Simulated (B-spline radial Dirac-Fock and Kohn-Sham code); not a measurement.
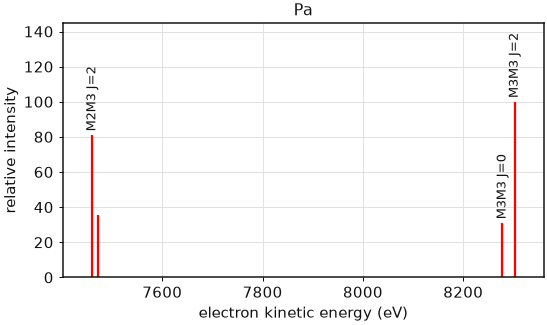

Figure. The Auger multiplet of an L3 hole with both final holes in M23, lines labelled by the leading pair of holes and J, as sticks. Kinetic energies count from the vacuum level; very weak lines are left out. Lines are named by their largest jj component, which in light atoms can differ from the customary names. Species: atomic Pa, configuration [Rn] 5f4 6d1, which is not the ground configuration. Level of theory: Dirac–Fock ΔSCF energies in intermediate coupling of the two holes, Coulomb rates, valence shells as spectators; calculated with a B-spline radial atomic code.

The strongest line is L3-M3M3 J=2 at 8.3023 keV (40 % of the multiplet), followed by L3-M2M3 J=2 at 7.4601 keV (33 %), L3-M2M3 J=1 at 7.4723 keV (14 %), L3-M3M3 J=0 at 8.2780 keV (13 %). The lines shown span 7.460 keV to 8.302 keV.
